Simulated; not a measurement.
# One crystal, many levels of theory: GaN (honeycomb bilayer)

Which level of theory is worth its cost for the gap of GaN (honeycomb bilayer)?

Main program and level: unnamed code; density functionals, hybrids and G0W0, plane waves, PAW.

### Step 1. The structure

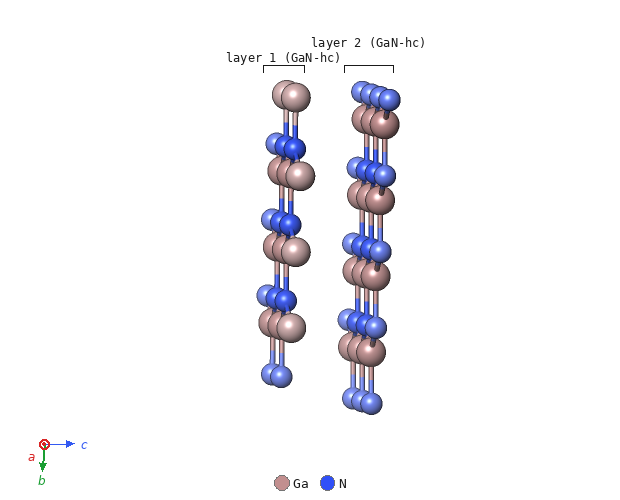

Start, viewed from the side, with the c axis across the page; gallium pink, nitrogen blue. 2×3×1 cells are drawn. Some periodic images of atoms are drawn too.

The cell holds 4 atoms: 2 Ga and 2 N. Its edges and angles: a = 3.211 Å, b = 3.211 Å, c = 29.400 Å, α = 90.0°, β = 90.0°, γ = 120.0°. Regions: layer 1 (GaN-hc), 2 atoms (1 Ga and 1 N); layer 2 (GaN-hc), 2 atoms (1 Ga and 1 N). Vacuum lies along c.

Coordinates:

```cif
data_structure
_symmetry_space_group_name_H-M 'P 1'
_symmetry_Int_Tables_number 1
_cell_length_a 3.2114
_cell_length_b 3.2114
_cell_length_c 29.4000
_cell_angle_alpha 90.000
_cell_angle_beta 90.000
_cell_angle_gamma 120.000
_cell_volume 262.58
loop_
_atom_site_label
_atom_site_type_symbol
_atom_site_fract_x
_atom_site_fract_y
_atom_site_fract_z
_atom_site_occupancy
Ga1 Ga 0.33333 0.66667 0.44859 1
N2 N 0.66667 0.33333 0.44735 1
Ga3 Ga 0.00000 0.00000 0.55220 1
N4 N 0.33333 0.66667 0.55265 1
```

The structure was relaxed with PBE-D3(BJ). The runs that relaxed it are not among those shown. The Coulomb interaction is cut off across the vacuum.

### Step 2. PBE on the 9×9×1 mesh

The cheap functional maps the bands first; the places of the edges decide which points the dearer methods must see.

This step: DFT, PBE, plane waves, PAW; PAW set soft_1.

Contents of input.yaml:

```yaml
crystal:
  lattice:
    - [3.2113904918, 0.0, 0.0]
    - [-1.6056952459, 2.7811457474, 0.0]
    - [0.0, 0.0, 29.4]
  atoms:
    - { symbol: Ga, position: [0.3333333333, 0.6666666667, 0.4485857969] }
    - { symbol: "N", position: [0.6666666667, 0.3333333333, 0.4473506236] }
    - { symbol: Ga, position: [0.0, 0.0, 0.5521986251] }
    - { symbol: "N", position: [0.3333333333, 0.6666666667, 0.5526493764] }
  periodic: [true, true, false]
kpoints:
  mp_grid: { grid: [9, 9, 1] }
  band_path:
    path:
      - [0, 0, 0]
      - [0.5, 0, 0]
      - [0.3333333333333, 0.3333333333333, 0]
      - [0, 0, 0]
    npoints: 10
hamiltonian:
  xc: pbe
  pseudopotentials: { kind: paw, paw: { folder: soft_1 } }
scf:
  occupations: { method: fermi_dirac, width: 0.02 }
  n_extra_bands: 5
output:
  eigenvalues: true
  write_density: true
  write_potential: true
  elf: true
  volumetric_format: npy
```

On the command line:

```
$ dft run input.yaml --threads 4 --pin off --max-ram 17510MiB --backend cpu --events-out ev --progress --plain --runs-dir out
```

Numbers of over 12 decimals in the logs are rounded to 6 here.

The log of the run:

```text
scf.n_extra_bands = 5 over 18 filled bands (N_el = 36.0): the run solves 23 bands
Engine: dft, aarch64-unknown-linux-gnu
Pseudopotentials: kind: paw
Pseudopotential: Ga, paw, valence charge 13, recommended cutoff 420 eV (normal), soft_1/Ga.paw
Pseudopotential: N, paw, valence charge 5, recommended cutoff 420 eV (normal), soft_1/N.paw
Functional definition: PBE
  parameter kappa = 0.804
  parameter beta = 0.066725
  exchange = pbe_x(kappa = kappa, mu = beta*pi^2/3)
  correlation = pbe_c(beta = beta)
Crystal: 4 atoms, lattice volume = 262.582 Å³
Basis set: ecut = 420 eV, 5223 PW (Γ)
Bands: 23, of which v1, the nominal top of the filled ones, is band 18 counted from 1 (17 counted from 0)
Symmetry: 6 space group operations
Space group: P3m1 (ITA 156), of the structure as read, at distance tolerance 6.4e-5 Å
k-points: 12 of 81 (time reversal used)
Non-local potential: Ga, projectors of the file, l = 0: 2, l = 1: 2, l = 2: 3, l = 3: 1
Non-local potential: N, projectors of the file, l = 0: 2, l = 1: 2, l = 2: 1
PAW form: soft (Blöchl's): semilocal exchange-correlation on the pseudo side does not see the compensation charge
PAW one-centre angular grid: Ga, 590 points (default); XC on 64 Gauss nodes
PAW one-centre angular grid: N, 110 points (default); XC on 64 Gauss nodes
Initial density: superposition of atomic densities (neutral atoms: chi_scale 0, normalization atom)
Initial wavefunctions: pseudopotential atomic-orbital guess
Functional: x = pbe(κ = 0.804, μ = 0.219515), c = pbe(β = 0.066725)
SCF iter   1: F=—  HF=-8339.604780 eV  |F-HF|=—  |Δ(HF+E_count)|=         —  Δρ=7.51e-2  dr2=1.86e1  ethr=3.10e-3  ⟨swp⟩=10.8  Hψ=1835  notcnv=0
preconditioner: auto → Resta (q_TF=auto, 1.959 Å⁻¹)  ε∞=1.8  [insulator: Δε(μ)=3.787 eV  Ē_g=15.734 eV  σ=0.020 eV  W_gap=1.00  n_scr=18 (ndim 8)  ℏωp=13.7 eV  f_vac=0.742  D(μ)=0.00/eV (n_scr^D=0)  ε∞_Penn≈1.8  vacuum switching on, ρ_ref=1.8e-2 e/Å³]
SCF iter   2: F=—  HF=-8335.071002 eV  |F-HF|=—  |Δ(HF+E_count)|=    4.53e0  Δρ=3.85e-2  dr2=2.45e0  ethr=3.10e-3  ⟨swp⟩=4.5  Hψ=805  notcnv=0  defer=12
SCF iter   3: F=—  HF=-8334.471910 eV  |F-HF|=—  |Δ(HF+E_count)|=   5.99e-1  Δρ=1.19e-2  dr2=2.18e-1  ethr=3.10e-3  ⟨swp⟩=3.9  Hψ=718  notcnv=0  defer=12
SCF iter   4: F=—  HF=-8334.472234 eV  |F-HF|=—  |Δ(HF+E_count)|=   3.24e-4  Δρ=3.87e-3  dr2=2.17e-2  ethr=6.05e-4  ⟨swp⟩=4.7  Hψ=624  notcnv=0  defer=12
SCF iter   5: F=—  HF=-8334.451814 eV  |F-HF|=—  |Δ(HF+E_count)|=   2.04e-2  Δρ=8.89e-4  dr2=1.61e-3  ethr=6.03e-5  ⟨swp⟩=3.0  Hψ=689  notcnv=0  defer=12
SCF iter   6: F=—  HF=-8334.451524 eV  |F-HF|=—  |Δ(HF+E_count)|=   2.90e-4  Δρ=3.05e-4  dr2=4.95e-4  ethr=4.46e-6  ⟨swp⟩=3.8  Hψ=605  notcnv=0  defer=12
SCF iter   7: F=—  HF=-8334.451462 eV  |F-HF|=—  |Δ(HF+E_count)|=   6.22e-5  Δρ=1.37e-4  dr2=7.49e-5  ethr=1.37e-6  ⟨swp⟩=3.0  Hψ=421  notcnv=0  defer=12
SCF iter   8: F=—  HF=-8334.451403 eV  |F-HF|=—  |Δ(HF+E_count)|=   5.96e-5  Δρ=4.33e-5  dr2=5.59e-6  ethr=2.08e-7  ⟨swp⟩=2.8  Hψ=476  notcnv=0  defer=12
SCF iter   9: F=—  HF=-8334.451405 eV  |F-HF|=—  |Δ(HF+E_count)|=   2.71e-6  Δρ=2.65e-5  dr2=2.40e-6  ethr=1.55e-8  ⟨swp⟩=2.6  Hψ=442  notcnv=0  defer=12
SCF iter  10: F=—  HF=-8334.451405 eV  |F-HF|=—  |Δ(HF+E_count)|=   1.45e-7  Δρ=5.37e-6  dr2=1.11e-7  ethr=6.67e-9  ⟨swp⟩=3.1  Hψ=508  notcnv=0  defer=12
SCF iter  11: F=-8334.451405 eV  HF=-8334.451405 eV  |F-HF|=2.06e-8  |Δ(HF+E_count)|=   2.17e-8  Δρ=2.32e-6  dr2=2.41e-8  ethr=2.78e-10  ⟨swp⟩=14.1  Hψ=1485  notcnv=0
SCF 1 converged in 11 iterations: F = -8334.451405 eV  dr2 = 2.41e-8
[...]
NSCF: frozen V_eff on 31 k-points
WARN: The output density's exchange-correlation potential varies sharply where the density is thin. Do not read a vacuum level from v_tot or v_xc, or from such a field of the output density. On a cell that repeats whose density bears no net charge and no dipole along the vacuum's axis use v_es (v_loc + v_h of the components); under efield.dipole_correction with no amplitude use v_es + v_field, which holds any externa [...]
SCF converged after 11 iterations
Free energy (F): -8334.451405 eV
Harris-Foulkes:  -8334.451405 eV  (|F-HF|=2.06e-8)
Internal energy: -8334.451405 eV  (E = F + TS)
E sigma→0 (E₀):  -8334.451405 eV
Fermi energy:    -4.332996 eV
--- Per-component energies (eV) ---
  E_band       = -542.573216
  E_kinetic    = 477.405701
  E_local      = -75916.343403  (includes V_loc(G=0)·N_el)
  E_nonlocal   = -111.685337
  E_hartree    = 38065.995350
  E_xc         = -242.874735
  E_vxc        = -259.152944  (∫ρ·V_xc dr)
  E_paw        = -4245.004309  (= ΣΔE_a)
  E_vpaw       = -864.784762  (= ΣTr[D̂ρ^β])
  E_aug_tail   = 0.001305  (compensation charges beyond the density's cutoff)
  E_ewald      = 33638.054023
  E_smearing   = -0.000000  (= −TS)
  E_closure    = 0.000000  (closes the sum)
  Σ components = -8334.451405   (vs F -8334.451405, Δ=0.00e0)
--- Band table (eV; the first three rows and the last of 12) ---
  k-point 0: bands = [... 14 lower, -5.9625, -5.9625, -5.4308, -5.4308, -3.4970, -2.1163 (-2.1163°), -0.6215 (-0.6328°), -0.0180, ... 1 higher]
  k-point 1: bands = [... 14 lower, -6.7155, -6.3465, -6.2098, -5.6737, -2.7200, -1.5085 (-1.5085°), -0.3470 (-0.3594°), 0.2357, ... 1 higher]
  k-point 2: bands = [... 14 lower, -7.8537, -6.7818, -6.3013, -6.2369, -1.6443, -0.7318 (-0.7318°), 0.1840 (0.1817°), 0.8065, ... 1 higher]
  k-point 11: bands = [... 14 lower, -9.9094, -9.4017, -5.8106, -5.1844, -0.8383, 0.1560, 1.5832, 2.3877, ... 1 higher]
  ° read free of the cell's end (the report's vacuum.weakly_bound_levels)
```

The job ended after 8.1 s (4 threads of Arm Neoverse N1, shared host; peak memory 0.5 GiB; 31 s of CPU time).

This step gave:

- filled bands: 18
- gap: 1.687 eV
- valence top at: K
- conduction bottom at: Γ
- least direct gap: 1.934 eV
- cell height: 29.4 Å
- thickness between outer atoms: 3.096 Å
- ionisation potential (top face): 4.878 eV
- electron affinity (top face): 3.191 eV

The gap is indirect, with the least direct gap 0.25 eV higher.

### Step 3. PBE+SOC on the 9×9×1 mesh

Spin-orbit coupling can split or shift the edges; a non-collinear run measures by how much.

This step: DFT, PBE with spin-orbit coupling, plane waves, PAW; PAW set soft_1.

input.yaml, the sections that differ from step 2:

```yaml
kpoints:
  mp_grid: { grid: [9, 9, 1] }
  band_path:
    path: [[0.0, 0.0, 0.0], [0.5, 0.0, 0.0], [0.3333333333, 0.3333333333, 0.0]]
    npoints: 1
hamiltonian:
  xc: pbe
  pseudopotentials: { kind: paw_fr, paw: { folder: soft_1 } }
scf:
  occupations: { method: fixed }
  n_extra_bands: 10
magnetization:
  noncollinear: true
  spin_orbit: true
# crystal, output: as in step 2
```

The log of the run:

```text
[...]
non-collinear run that drives no moment, with spin-orbit: no starting moment large enough to seed its density (crystal.atoms[].spin), no starting occupations that ask for one, no magnetisation constraint and no magnetic field, so the semilocal B_xc is pinned to zero
Crystal: 4 atoms, lattice volume = 262.582 Å³
Basis set: ecut = 420 eV, 5223 PW (Γ)
Bands: 46, of which v1, the nominal top of the filled ones, is band 36 counted from 1 (35 counted from 0)
Symmetry: 6 space group operations + 6 with time reversal
[...]
k-points: 12 of 81 (time reversal used)
Projection manifold: j_resolved (fully-relativistic pseudo-atomic orbitals)
[...]
site 1: m = (+0.0000, +0.0000, +0.0000) μB, |m| = 0.0000 μB  (R = 0.76 Å)
  site 2: m = (+0.0000, +0.0000, +0.0000) μB, |m| = 0.0000 μB  (R = 0.76 Å)
  site 3: m = (+0.0000, +0.0000, +0.0000) μB, |m| = 0.0000 μB  (R = 0.76 Å)
Free energy (F): -8334.612308 eV
[...]
Internal energy: -8334.612308 eV  (E = F + TS)
E sigma→0 (E₀):  -8334.612308 eV
Fermi energy:    -5.181245 eV
[...]
--- Band table (eV; the first three rows and the last of 12) ---
  k-point 0: bands = [... 32 lower, -5.4372, -5.4372, -5.4252, -5.4252, -3.4970, -3.4970, -2.1162 (-2.1162°), -2.1162 (-2.1162°), ... 6 higher]
  k-point 1: bands = [... 32 lower, -6.2104, -6.2101, -5.6741, -5.6739, -2.7203, -2.7201, -1.5090 (-1.5090°), -1.5082 (-1.5082°), ... 6 higher]
  k-point 2: bands = [... 32 lower, -6.3046, -6.3031, -6.2358, -6.2353, -1.6454, -1.6439, -0.7331 (-0.7331°), -0.7311 (-0.7312°), ... 6 higher]
  k-point 11: bands = [... 32 lower, -5.8144, -5.8077, -5.1879, -5.1812, -0.8409, -0.8395, 0.1534, 0.1546, ... 6 higher]
  ° read free of the cell's end (the report's vacuum.weakly_bound_levels)
[key lines of the parts left out:]
SCF converged after 10 iterations
Magnetization: |M| = 0.0000 μB,  M = (+0.0000, +0.0000, +0.0000) μB
```

Run time: 32 s. Hardware: 4 threads; peak memory 1.3 GiB; 2 min of CPU time.

This step gave:

- gap: 1.684 eV
- valence top at: K
- conduction bottom at: Γ
- least direct gap: 1.928 eV
- cell height: 29.4 Å
- thickness between outer atoms: 3.096 Å
- ionisation potential (top face): 4.875 eV
- electron affinity (top face): 3.190 eV

The gap is that of PBE.

### Step 4. HSE06 on the 6×6×1 mesh

The screened hybrid is the usual rung above semilocal functionals: a quarter of exact exchange, cut off beyond a few ångström.

This step: DFT, HSE06, plane waves, PAW; PAW set soft_1.

input.yaml, the sections that differ from step 3:

```yaml
kpoints:
  mp_grid: { grid: [6, 6, 1] }
  band_path:
    path: [[0.0, 0.0, 0.0], [0.5, 0.0, 0.0], [0.3333333333, 0.3333333333, 0.0]]
    npoints: 1
hamiltonian:
  xc: hse06
  pseudopotentials: { kind: paw, paw: { folder: soft_1 } }
scf:
  occupations: { method: fixed }
  n_extra_bands: 5
# crystal, output: as in step 3
# magnetization: removed
```

The log of the run:

```text
[...]
davidson cushion auto → on  (no smearing: the cushion is to keep the highest requested band from converging to the state above it; pin scf.eigensolver.cushion to override)
Crystal: 4 atoms, lattice volume = 262.582 Å³
Basis set: ecut = 420 eV, 5223 PW (Γ)
Bands: 23, of which v1, the nominal top of the filled ones, is band 18 counted from 1 (17 counted from 0)
[... 1 set-up line as in the run before ...]
[...]
k-points: 7 of 36 (time reversal used)
[...]
k-point 0: bands = [... 14 lower, -6.6489, -6.6489, -6.0932, -6.0932, -2.9631, -1.4799, -0.4237, 0.1977, ... 1 higher]
  k-point 1: bands = [... 14 lower, -8.0073, -7.2705, -7.1930, -6.6271, -1.6524, -0.5613, 0.2371, 0.7813, ... 1 higher]
  k-point 2: bands = [... 14 lower, -8.1358, -8.0312, -7.5568, -6.4934, -0.2813, -0.0537, 0.8392, 1.7211, ... 1 higher]
  k-point 6: bands = [... 14 lower, -10.8611, -10.3321, -6.5297, -5.9038, -0.2453, 0.8156, 2.4893, 3.3989, ... 1 higher]
  the weakly bound empty levels are not read free of the cell's end (exact_exchange)
[key lines of the parts left out:]
Free energy (F): -8335.237304 eV
Fermi energy:    -5.903804 eV
```

Wall time 84 s (4 threads); peak memory 2.9 GiB; 5.1 min of CPU time.

This step gave:

```yaml
gap: 2.941 eV
valence_top_at: K
conduction_bottom_at: Γ
least_direct_gap: 3.130 eV
ionisation_potential_top_face: 5.580 eV
electron_affinity_top_face: 2.639 eV
```

The gap stands +1.25 eV against PBE.

### Step 5. G0W0@PBE, 6×6×1 mesh, 387 empty bands, screening to 75 eV, PAW set soft_1 files

G0W0 replaces the xc potential by the self-energy, built once from these orbitals. Only a window of levels is corrected, while the sums run over the empty bands that the input names. This step takes PAW set soft_1 files.

This step: G0W0 on PBE, plane waves, PAW; PAW set soft_1.

Contents of input.yaml:

```yaml
crystal:
  lattice:
    - [3.2113904918, 0.0, 0.0]
    - [-1.6056952459, 2.7811457474, 0.0]
    - [0.0, 0.0, 29.4]
  atoms:
    - { symbol: Ga, position: [0.3333333333, 0.6666666667, 0.4485857969] }
    - { symbol: "N", position: [0.6666666667, 0.3333333333, 0.4473506236] }
    - { symbol: Ga, position: [0.0, 0.0, 0.5521986251] }
    - { symbol: "N", position: [0.3333333333, 0.6666666667, 0.5526493764] }
  periodic: [true, true, false]
kpoints:
  mp_grid: { grid: [6, 6, 1] }
hamiltonian:
  xc: pbe
  pseudopotentials: { kind: paw, paw: { folder: soft_1 } }
scf:
  occupations: { method: fixed }
  convergence: { dr2_threshold: 1.0e-10 }
gw:
  n_empty_bands: 387
  ecut_chi: 75.0
  qp_bands: [v2, c2]
  qp_kpoints: band_edges
  screening: { model: contour_deformation }
```

The log of the run:

```text
[...]
Crystal: 4 atoms, lattice volume = 262.582 Å³
Basis set: ecut = 420 eV, 5223 PW (Γ)
Bands: 22, of which v1, the nominal top of the filled ones, is band 18 counted from 1 (17 counted from 0)
[... 1 set-up line as in the run before ...]
[...]
k-points: 7 of 36 (time reversal used)
[...]
1    20     -1.0726    -8.2528    -3.0162   -12.2306  0.7865    -0.0860    -0.1110  root
[...]
6    17     -5.8062   -20.9010     3.2017   -17.0007  0.7288    -6.5198    -6.5047  root
     6    18     -5.1791   -21.1117     3.3056   -17.1046  0.7269    -5.8964    -5.8806  root
     6    19     -0.8364    -5.9182    -3.8126   -10.4070  0.7844    -0.1470    -0.1603  root
     6    20      0.1584    -6.2166    -3.8579   -10.8404  0.7809     0.9424     0.9244  root
[key lines of the parts left out:]
SCF converged after 13 iterations
Free energy (F): -8334.444305 eV
Fermi energy:    -5.179098 eV
```

Run time: 4.4 min. Hardware: 4 threads; peak memory 3.2 GiB.

Numbers from this step:

```
bands summed                                 : 405
plane waves in the screening matrix          : 365
G0W0 gap on the mesh                         : 3.242 eV
k of the valence top                         : 0.3333, 0.3333, 0
k of the conduction bottom                   : 0, 0, 0
starting gap on the mesh                     : 1.686 eV
least direct G0W0 gap on the computed points : 3.500 eV
```

The gap on the mesh goes from 1.69 eV to 3.24 eV, a correction of +1.56 eV. Between the two edge states, bare exchange in place of the xc potential would open the gap by 7.84 eV, and correlation takes back 6.29 eV.

### Step 6. Gap and cost by level

Times are wall times on 4 threads of Arm Neoverse N1, shared host, good to a factor of about two. G0W0 rows are gaps on the mesh, lowered by the amount that the mesh misses the start's edges, a rough step that assumes the same correction there, and left as they are where G0W0 moved an edge. Each GW time includes its own self-consistent start, and the row with a band path holds that path's cost.

```tsv
level	mesh	empty bands, cutoff	gap (eV)	least direct gap (eV)	time
PBE	9×9×1	-	1.69	1.93	8.1 s
PBE+SOC	9×9×1	-	1.68	1.93	32 s
HSE06	6×6×1	-	2.94	3.13	84 s
G0W0@PBE	6×6×1	387, 75 eV	3.24	-	4.4 min
```

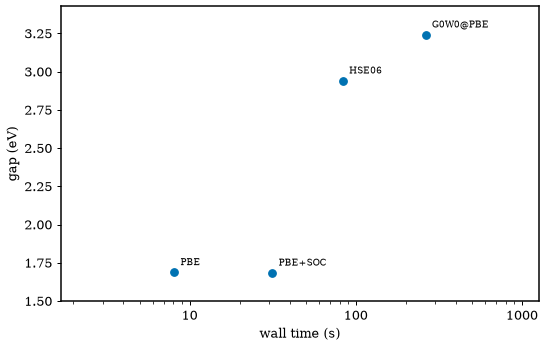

Gap against wall time for each level.

### Step 7. Summary of results

```json
{
 "PBE": "1.69 eV",
 "PBE+SOC": "1.68 eV",
 "HSE06": "2.94 eV",
 "G0W0@PBE": "3.24 eV (405 bands)",
 "how G0W0 is read": "gap on the mesh, lowered by the amount that the mesh misses the start's edges, a rough step that assumes the same correction there",
 "known limits": "not at the basis limit; coarse mesh for a sheet; no spin-orbit coupling"
}
```

What this shows: No functional comes within 0.25 eV of G0W0@PBE. Of the functionals, HSE06 lies nearest G0W0@PBE (−0.30 eV), at 0.32 times its time. Spin-orbit coupling changes the PBE gap by −0.003 eV; only rows marked SOC hold it. Bands and cutoff are finite, so the gap is not at the basis limit. The miss can reach some tenths of an eV and take either sign; the mesh is an error of its own. The mesh in the plane is coarse for a sheet; gap and any exciton binding can still move on denser ones.

[Paths, hosts, dates, memory and timing lines, banners, echoed tables and standing remarks are left out of the program output.]

[Logs are printed without paths, hosts, clocks, repeated set-up lines and the standing remarks that a program may print on its own settings, such as how far it seeks lower states.]

[Runs of the session that timed out or met a known fault of the program may be left out.]

[Cells called generated may have been cut or substituted from an entry of the Crystallography Open Database or the Materials Project.]

[Hosts, paths, dates, database ids (printed as entryN), source tags and the programs' standing remarks are cut or masked in the printed files.]
